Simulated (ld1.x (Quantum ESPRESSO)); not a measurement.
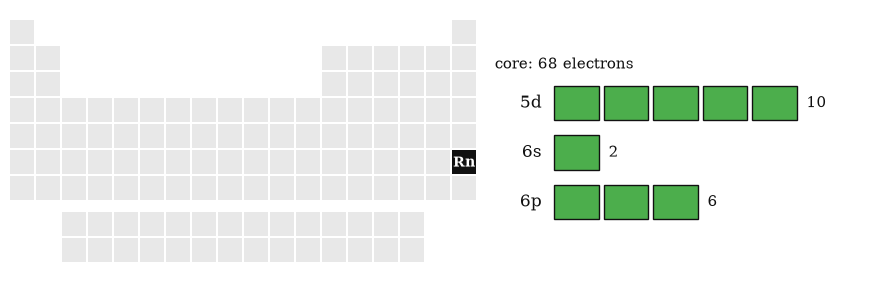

Left, the place of radon in the periodic table; right, the valence shells of the reference configuration: a box for each of the 2l + 1 orbitals, shaded by the share of the shell that is filled, with the electron count at the right.

# Pseudopotential generation: Rn (part 1 of 2)

System: radon (Rn, Z = 86), core [Xe] 4f14, reference valence 5d10 6s2 6p6, valence charge 18.
Method: TM potential, BLYP, scalar-relativistic, made with ld1.x (Quantum ESPRESSO) 7.5.

### Input
```
 &input
   title='Rn', zed=86., rel=1, dft='BLYP', iswitch=3,
   config='[Xe] 4f14 5d10 6s2 6p6',
   nld=3, rlderiv=2.30, eminld=-5.0, emaxld=5.0, deld=0.02
 /
 &inputp
   pseudotype=2, tm=.true., lloc=-1, rcloc=1.70,
   nlcc=.true., new_core_ps=.true.,
   file_pseudopw='Rn.UPF', file_wfcaegen='ae.wfc', file_wfcncgen='nc.wfc', file_beta='beta', file_chi='chi'
 /
3
6S  1  0   2.00   0.00  1.94  1.94  0.0
6P  2  1   6.00   0.00  2.12  2.12  0.0
5D  3  2  10.00   0.00  1.28  1.28  0.0
 &test
   configts(1)='5d10 6s2 6p6'
 /
```

### Input of the test run
```
 &input
   title='Rn', zed=86., rel=1, dft='BLYP', iswitch=2,
   config='[Xe] 4f14 5d10 6s2 6p6'
 /
 &test
   file_pseudo='Rn.UPF', nconf=8,
   configts(1)='5d10 6s2 6p6',
   configts(2)='5d10 6s2 6p5',
   configts(3)='5d10 6s2 6p4',
   configts(4)='5d10 6s2 6p3',
   configts(5)='5d10 6s2 6p2',
   configts(6)='5d10 6s2 6p5.5',
   configts(7)='5d9 6s2 6p6',
   configts(8)='5d10 6s1 6p6'
 /
```

Run as:
```bash
ld1.x < Rn.in > Rn.out
```

### Output
```
     Program LD1 v.7.5
     --------------------------- All-electron run ----------------------------

     Rn
     scalar relativistic calculation

     atomic number is 86.00
     dft =BLYP   lsd =0 sic =0 latt =0  beta=0.20 tr2=1.0E-14
     Exchange-correlation= BLYP
                           (   1   3   1   3   0   0   0)
     mesh =1285 r(mesh) =  99.05277 a.u. xmin = -7.00 dx = 0.01250
     1 Ry =  13.60569312 eV, c = 137.03599908

     n l     nl                  e(Ry)          e(Ha)          e(eV)
     1 0     1S 1( 2.00)     -7251.4815     -3625.7407    -98661.4316
     2 0     2S 1( 2.00)     -1320.4486      -660.2243    -17965.6190
     2 1     2P 1( 6.00)     -1119.1834      -559.5917    -15227.2652
     3 0     3S 1( 2.00)      -323.8120      -161.9060     -4405.6864
     3 1     3P 1( 6.00)      -266.9328      -133.4664     -3631.8052
     4 0     4S 1( 2.00)       -77.1656       -38.5828     -1049.8920
     4 1     4P 1( 6.00)       -58.5525       -29.2762      -796.6471
     3 2     3D 1(10.00)      -212.5684      -106.2842     -2892.1401
     5 0     5S 1( 2.00)       -14.8081        -7.4040      -201.4742
     5 1     5P 1( 6.00)        -9.3742        -4.6871      -127.5421
     4 2     4D 1(10.00)       -38.1475       -19.0738      -519.0236
     4 3     4F 1(14.00)       -15.9061        -7.9530      -216.4133
     5 2     5D 1(10.00)        -3.3840        -1.6920       -46.0414
     6 0     6S 1( 2.00)        -1.5988        -0.7994       -21.7527
     6 1     6P 1( 6.00)        -0.5543        -0.2771        -7.5415

     final scf error:  7.0E-15 reached in  30 iterations

     Etot =  -47115.483701 Ry,  -23557.741851 Ha, -641038.812581 eV

     Ekin =   54077.612390 Ry,   27038.806195 Ha,  735763.399008 eV
     Encl = -118254.949764 Ry,  -59127.474882 Ha,-1608940.556767 eV
     Eh   =   17903.204721 Ry,    8951.602360 Ha,  243585.509350 eV
     Exc  =    -841.351048 Ry,    -420.675524 Ha,  -11447.164172 eV

     normalization and overlap integrals

     s(1S/1S) =  1.000000  <r> =   0.0150  <r2> =    0.0003  r(max) =   0.0092
     s(2S/2S) =  1.000000  <r> =   0.0632  <r2> =    0.0047  r(max) =   0.0534
     s(2P/2P) =  1.000000  <r> =   0.0580  <r2> =    0.0041  r(max) =   0.0449
     s(3S/3S) =  1.000000  <r> =   0.1631  <r2> =    0.0304  r(max) =   0.1508
     s(3P/3P) =  1.000000  <r> =   0.1660  <r2> =    0.0320  r(max) =   0.1527
     s(4S/4S) =  1.000000  <r> =   0.3566  <r2> =    0.1434  r(max) =   0.3356
     s(4P/4P) =  1.000000  <r> =   0.3817  <r2> =    0.1654  r(max) =   0.3572
     s(3D/3D) =  1.000000  <r> =   0.1506  <r2> =    0.0265  r(max) =   0.1235
     s(5S/5S) =  1.000000  <r> =   0.7684  <r2> =    0.6605  r(max) =   0.7194
     s(5P/5P) =  1.000000  <r> =   0.8706  <r2> =    0.8522  r(max) =   0.8051
     s(4D/4D) =  1.000000  <r> =   0.3988  <r2> =    0.1832  r(max) =   0.3617
     s(4F/4F) =  1.000000  <r> =   0.4072  <r2> =    0.1963  r(max) =   0.3192
     s(5D/5D) =  1.000000  <r> =   1.0772  <r2> =    1.3290  r(max) =   0.9353
     s(6S/6S) =  1.000000  <r> =   1.8605  <r2> =    3.8983  r(max) =   1.6416
     s(6P/6P) =  1.000000  <r> =   2.4897  <r2> =    7.1302  r(max) =   2.0558

     ------------------------ End of All-electron run ------------------------

     --------------------- Generating NC pseudopotential ---------------------

      Generating local potential from pseudized AE potential:
      Matching radius rcloc =   1.7000

      Local pseudo, rcloc= 1.683 Estimated cut-off energy=     8.92 Ry

      Computing core charge for nlcc:

       r > 0.77 : true rho core
      Core charge pseudized with two Bessel functions
      Integrated core pseudo-charge :  22.76

      Wfc   6S  rcut= 1.956  Using Troullier-Martins method

      Wfc   6P  rcut= 2.108  Using Troullier-Martins method

      Wfc   5D  rcut= 1.278  Using Troullier-Martins method

     ------------------- End of pseudopotential generation -------------------

     --------------------------- All-electron run ----------------------------

     Rn
     scalar relativistic calculation

     atomic number is 86.00
     dft =BLYP   lsd =0 sic =0 latt =0  beta=0.20 tr2=1.0E-14
     Exchange-correlation= BLYP
                           (   1   3   1   3   0   0   0)
     mesh =1285 r(mesh) =  99.05277 a.u. xmin = -7.00 dx = 0.01250
     1 Ry =  13.60569312 eV, c = 137.03599908

     n l     nl                  e(Ry)          e(Ha)          e(eV)
     1 0     1S 1( 2.00)     -7251.4815     -3625.7407    -98661.4316
     2 0     2S 1( 2.00)     -1320.4486      -660.2243    -17965.6190
     2 1     2P 1( 6.00)     -1119.1834      -559.5917    -15227.2652
     3 0     3S 1( 2.00)      -323.8120      -161.9060     -4405.6864
     3 1     3P 1( 6.00)      -266.9328      -133.4664     -3631.8052
     4 0     4S 1( 2.00)       -77.1656       -38.5828     -1049.8920
     4 1     4P 1( 6.00)       -58.5525       -29.2762      -796.6471
     3 2     3D 1(10.00)      -212.5684      -106.2842     -2892.1401
     5 0     5S 1( 2.00)       -14.8081        -7.4040      -201.4742
     5 1     5P 1( 6.00)        -9.3742        -4.6871      -127.5421
     4 2     4D 1(10.00)       -38.1475       -19.0738      -519.0236
     4 3     4F 1(14.00)       -15.9061        -7.9530      -216.4133
     5 2     5D 1(10.00)        -3.3840        -1.6920       -46.0414
     6 0     6S 1( 2.00)        -1.5988        -0.7994       -21.7527
     6 1     6P 1( 6.00)        -0.5543        -0.2771        -7.5415

     final scf error:  7.0E-15 reached in  30 iterations

     Etot =  -47115.483701 Ry,  -23557.741851 Ha, -641038.812581 eV

     Ekin =   54077.612390 Ry,   27038.806195 Ha,  735763.399008 eV
     Encl = -118254.949764 Ry,  -59127.474882 Ha,-1608940.556767 eV
     Eh   =   17903.204721 Ry,    8951.602360 Ha,  243585.509350 eV
     Exc  =    -841.351048 Ry,    -420.675524 Ha,  -11447.164172 eV

     normalization and overlap integrals

     s(1S/1S) =  1.000000  <r> =   0.0150  <r2> =    0.0003  r(max) =   0.0092
     s(2S/2S) =  1.000000  <r> =   0.0632  <r2> =    0.0047  r(max) =   0.0534
     s(2P/2P) =  1.000000  <r> =   0.0580  <r2> =    0.0041  r(max) =   0.0449
     s(3S/3S) =  1.000000  <r> =   0.1631  <r2> =    0.0304  r(max) =   0.1508
     s(3P/3P) =  1.000000  <r> =   0.1660  <r2> =    0.0320  r(max) =   0.1527
     s(4S/4S) =  1.000000  <r> =   0.3566  <r2> =    0.1434  r(max) =   0.3356
     s(4P/4P) =  1.000000  <r> =   0.3817  <r2> =    0.1654  r(max) =   0.3572
     s(3D/3D) =  1.000000  <r> =   0.1506  <r2> =    0.0265  r(max) =   0.1235
     s(5S/5S) =  1.000000  <r> =   0.7684  <r2> =    0.6605  r(max) =   0.7194
     s(5P/5P) =  1.000000  <r> =   0.8706  <r2> =    0.8522  r(max) =   0.8051
     s(4D/4D) =  1.000000  <r> =   0.3988  <r2> =    0.1832  r(max) =   0.3617
     s(4F/4F) =  1.000000  <r> =   0.4072  <r2> =    0.1963  r(max) =   0.3192
     s(5D/5D) =  1.000000  <r> =   1.0772  <r2> =    1.3290  r(max) =   0.9353
     s(6S/6S) =  1.000000  <r> =   1.8605  <r2> =    3.8983  r(max) =   1.6416
     s(6P/6P) =  1.000000  <r> =   2.4897  <r2> =    7.1302  r(max) =   2.0558

     ------------------------ End of All-electron run ------------------------

     Computing logarithmic derivative in   2.28627
     Computing logarithmic derivative in   2.28627
     Computing the partial wave expansion
     R is outside the sphere for l=    0 j= 0.00
     R is outside the sphere for l=    1 j= 0.00
     R is outside the sphere for l=    2 j= 0.00

     ---------------------- Testing the pseudopotential ----------------------

     Rn
     scalar relativistic calculation

     atomic number is 86.00   valence charge is 18.00
     dft =BLYP   lsd =0 sic =0 latt =0  beta=0.20 tr2=1.0E-14
     mesh =1285 r(mesh) =  99.05277 xmin = -7.00 dx = 0.01250

     n l     nl             e AE (Ry)        e PS (Ry)    De AE-PS (Ry)
     3 2     5D   1(10.00)       -3.38398       -3.38403        0.00004
     1 0     6S   1( 2.00)       -1.59880       -1.59881        0.00001
     2 1     6P   1( 6.00)       -0.55429       -0.55429        0.00000

     eps = 4.7E-15  iter =  6

     Etot =  -47115.483701 Ry,  -23557.741851 Ha, -641038.812581 eV
     Etotps =  -291.909408 Ry,    -145.954704 Ha,   -3971.629821 eV

     Ekin =     105.241822 Ry,      52.620911 Ha,    1431.887939 eV
     Encl =    -461.037480 Ry,    -230.518740 Ha,   -6272.734473 eV
     Ehrt =     183.773540 Ry,      91.886770 Ha,    2500.366392 eV
     Ecxc =    -100.445800 Ry,     -50.222900 Ha,   -1366.634729 eV
     (Ecc =     -71.659954 Ry,     -35.829977 Ha,    -974.983341 eV)
     Epseu=     -19.441490 Ry,      -9.720745 Ha,    -264.514950 eV

     ---------------------- End of pseudopotential test ----------------------
```

### Output of the test run (extracts)
```
     ---------------------- Testing the pseudopotential ----------------------

     Rn
     scalar relativistic calculation

     atomic number is 86.00   valence charge is 18.00
     dft =BLYP   lsd =0 sic =0 latt =0  beta=0.20 tr2=1.0E-14
     mesh =1285 r(mesh) =  99.05277 xmin = -7.00 dx = 0.01250

     n l     nl             e AE (Ry)        e PS (Ry)    De AE-PS (Ry)
     3 2     5D   1(10.00)       -3.38398       -3.38403        0.00004
     1 0     6S   1( 2.00)       -1.59880       -1.59881        0.00001
     2 1     6P   1( 6.00)       -0.55429       -0.55429        0.00000

     eps = 1.8E-15  iter =  6

     Etot =  -47115.483701 Ry,  -23557.741851 Ha, -641038.812580 eV
     Etotps =  -291.909409 Ry,    -145.954705 Ha,   -3971.629845 eV

     Ekin =     105.241820 Ry,      52.620910 Ha,    1431.887905 eV
     Encl =    -461.037479 Ry,    -230.518740 Ha,   -6272.734463 eV
     Ehrt =     183.773540 Ry,      91.886770 Ha,    2500.366390 eV
     Ecxc =    -100.445800 Ry,     -50.222900 Ha,   -1366.634728 eV
     (Ecc =     -71.659954 Ry,     -35.829977 Ha,    -974.983341 eV)
     Epseu=     -19.441490 Ry,      -9.720745 Ha,    -264.514949 eV

     ---------------------- End of pseudopotential test ----------------------

     ---------------------- Testing the pseudopotential ----------------------

     Rn
     scalar relativistic calculation

     atomic number is 86.00   valence charge is 18.00
     dft =BLYP   lsd =0 sic =0 latt =0  beta=0.20 tr2=1.0E-14
     mesh =1285 r(mesh) =  99.05277 xmin = -7.00 dx = 0.01250

     n l     nl             e AE (Ry)        e PS (Ry)    De AE-PS (Ry)
     3 2     5D   1(10.00)       -4.07068       -4.05736       -0.01332  !
     1 0     6S   1( 2.00)       -2.25174       -2.24747       -0.00427
     2 1     6P   1( 5.00)       -1.15915       -1.15711       -0.00205

     eps = 3.8E-15  iter = 10

     Etot =  -47114.633018 Ry,  -23557.316509 Ha, -641027.238451 eV
     Etotps =  -291.059170 Ry,    -145.529585 Ha,   -3960.061752 eV
     dEtot_ae =       0.850683 Ry
     dEtot_ps =       0.850239 Ry,   Delta E=       0.000444 Ry

     Ekin =     104.897058 Ry,      52.448529 Ha,    1427.197179 eV
     Encl =    -448.925953 Ry,    -224.462977 Ha,   -6107.948754 eV
     Ehrt =     172.258267 Ry,      86.129133 Ha,    2343.693118 eV
     Ecxc =     -99.896372 Ry,     -49.948186 Ha,   -1359.159383 eV
     (Ecc =     -71.659954 Ry,     -35.829977 Ha,    -974.983341 eV)
     Epseu=     -19.392170 Ry,      -9.696085 Ha,    -263.843911 eV

     ---------------------- End of pseudopotential test ----------------------

     ---------------------- Testing the pseudopotential ----------------------

     Rn
     scalar relativistic calculation

     atomic number is 86.00   valence charge is 18.00
     dft =BLYP   lsd =0 sic =0 latt =0  beta=0.20 tr2=1.0E-14
     mesh =1285 r(mesh) =  99.05277 xmin = -7.00 dx = 0.01250

     n l     nl             e AE (Ry)        e PS (Ry)    De AE-PS (Ry)
     3 2     5D   1(10.00)       -4.83606       -4.80358       -0.03248  !
     1 0     6S   1( 2.00)       -2.96844       -2.95760       -0.01085  !
     2 1     6P   1( 4.00)       -1.82281       -1.81755       -0.00525  !

     eps = 3.1E-15  iter =  9

     Etot =  -47113.147136 Ry,  -23556.573568 Ha, -641007.021993 eV
     Etotps =  -289.576084 Ry,    -144.788042 Ha,   -3939.883340 eV
     dEtot_ae =       2.336565 Ry
     dEtot_ps =       2.333325 Ry,   Delta E=       0.003240 Ry

     Ekin =     104.434360 Ry,      52.217180 Ha,    1420.901849 eV
     Encl =    -435.482344 Ry,    -217.741172 Ha,   -5925.039135 eV
     Ehrt =     160.211916 Ry,      80.105958 Ha,    2179.794165 eV
     Ecxc =     -99.284988 Ry,     -49.642494 Ha,   -1350.841082 eV
     (Ecc =     -71.659954 Ry,     -35.829977 Ha,    -974.983341 eV)
     Epseu=     -19.455028 Ry,      -9.727514 Ha,    -264.699137 eV

     ---------------------- End of pseudopotential test ----------------------

     ---------------------- Testing the pseudopotential ----------------------

     Rn
     scalar relativistic calculation

     atomic number is 86.00   valence charge is 18.00
     dft =BLYP   lsd =0 sic =0 latt =0  beta=0.20 tr2=1.0E-14
     mesh =1285 r(mesh) =  99.05277 xmin = -7.00 dx = 0.01250

     n l     nl             e AE (Ry)        e PS (Ry)    De AE-PS (Ry)
     3 2     5D   1(10.00)       -5.66573       -5.60958       -0.05615  !
     1 0     6S   1( 2.00)       -3.73543       -3.71621       -0.01922  !
     2 1     6P   1( 3.00)       -2.53352       -2.52487       -0.00866  !

     eps = 2.7E-15  iter =  9

     Etot =  -47110.973690 Ry,  -23555.486845 Ha, -640977.450751 eV
     Etotps =  -287.408494 Ry,    -143.704247 Ha,   -3910.391766 eV
     dEtot_ae =       4.510011 Ry
     dEtot_ps =       4.500916 Ry,   Delta E=       0.009095 Ry

     Ekin =     103.896920 Ry,      51.948460 Ha,    1413.589615 eV
     Encl =    -420.931917 Ry,    -210.465958 Ha,   -5727.070482 eV
     Ehrt =     147.952859 Ry,      73.976429 Ha,    2013.001192 eV
     Ecxc =     -98.631698 Ry,     -49.315849 Ha,   -1341.952622 eV
     (Ecc =     -71.659954 Ry,     -35.829977 Ha,    -974.983341 eV)
     Epseu=     -19.694658 Ry,      -9.847329 Ha,    -267.959468 eV

     ---------------------- End of pseudopotential test ----------------------
```

(Continued in part 2.) Outcome of the run: generated, with a ghost state.

Timing: the calculation behind this took 1.8 s of wall time on one thread (processor not recorded).
